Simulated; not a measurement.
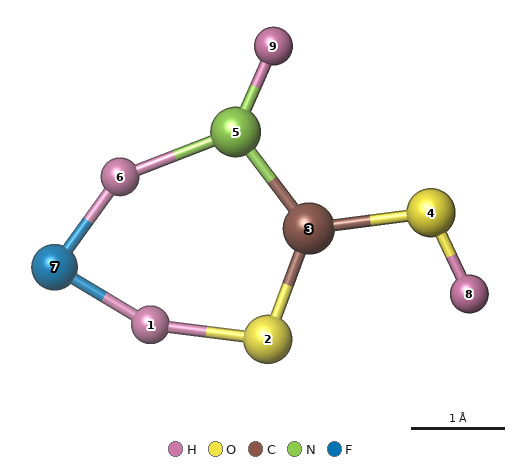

This is the input geometry for a saddle-point search of CH4FNO2 (coarse preliminary run). A ball-and-stick model, seen face on.

The reaction that was planned forms N5–H6, H1–F7 and breaks H1–O2, H6–F7 (atoms numbered from 1 in input order).

All numbers below come from an electronic-structure code, RKS PBE0-D4/def2-SVP.

The input:
```yaml
crystal:
  periodic: [false, false, false]
  atoms:
    - {symbol: H, position_ang: [0.311288, 1.068652, -1.114494]}
    - {symbol: O, position_ang: [-0.636031, 0.220822, -1.041762]}
    - {symbol: C, position_ang: [-0.407965, -0.383741, 0.055722]}
    - {symbol: O, position_ang: [-1.243724, -1.349290, 0.417632]}
    - {symbol: N, position_ang: [0.603375, -0.083136, 0.820974]}
    - {symbol: H, position_ang: [1.251921, 0.908350, 0.201129]}
    - {symbol: F, position_ang: [1.306561, 1.641494, -0.752960]}
    - {symbol: H, position_ang: [-1.921392, -1.425848, -0.267899]}
    - {symbol: H, position_ang: [0.736067, -0.597303, 1.681658]}
basis:
  gaussian: {orbitals: def2-SVP}
hamiltonian: {xc: pbe0, dispersion: d4}
saddle:
  f_tol: 0.04
  max_steps: 70
  order_check: false
  mode_guess:
    - [1.5706, 1.1416, 0.2432]
    - [-0.7439, -0.6658, 0.0571]
    - [0.0000, 0.0000, 0.0000]
    - [0.0000, 0.0000, 0.0000]
    - [0.4850, 0.7415, -0.4636]
    - [-0.5304, -1.3502, 1.2557]
    - [-0.7813, 0.1329, -1.0924]
    - [0.0000, 0.0000, 0.0000]
    - [0.0000, 0.0000, 0.0000]
```

> What does the optimiser find from here?

H1 moves most after the best rigid fit: 0.17 Å. Largest moves by element: H 0.17 Å, F 0.08 Å, O 0.04 Å, N 0.04 Å, C 0.04 Å. Near-neighbour distances that change, for instance: H1–O2 1.273 → 1.058 Å, H1–F7 1.204 → 1.381 Å, N5–H6 1.337 → 1.271 Å, H6–F7 1.204 → 1.146 Å. Among the angles between lasting bonds that change: H6–N5–H9 135.1° → 137.5°, O4–C3–N5 119.8° → 122.2°. The search converged after 12 steps with a largest force component of 0.0025 eV/Å and a curvature of −4.00 eV/Å² along the mode that it followed. The run took of the order of 100 core-seconds on a shared host.

Final geometry:

```xyz
9

H     0.1783    0.9591   -1.1186
O    -0.6028    0.2493   -1.0463
C    -0.3767   -0.3661    0.0678
O    -1.2275   -1.3212    0.3981
N     0.6320   -0.0559    0.8131
H     1.2233    0.8863    0.1984
F     1.3187    1.6071   -0.6873
H    -1.8969   -1.3813   -0.2981
H     0.7515   -0.5773    1.6728
```

After the run, drawn alike:

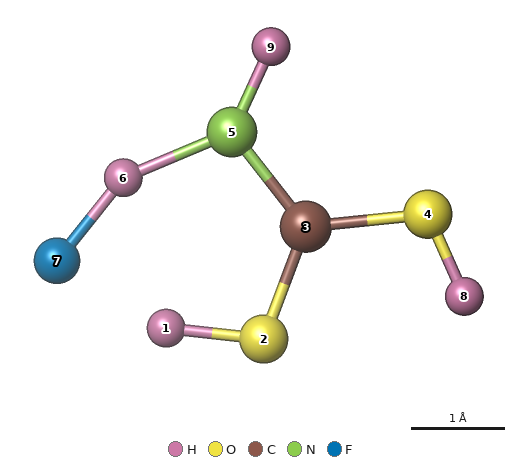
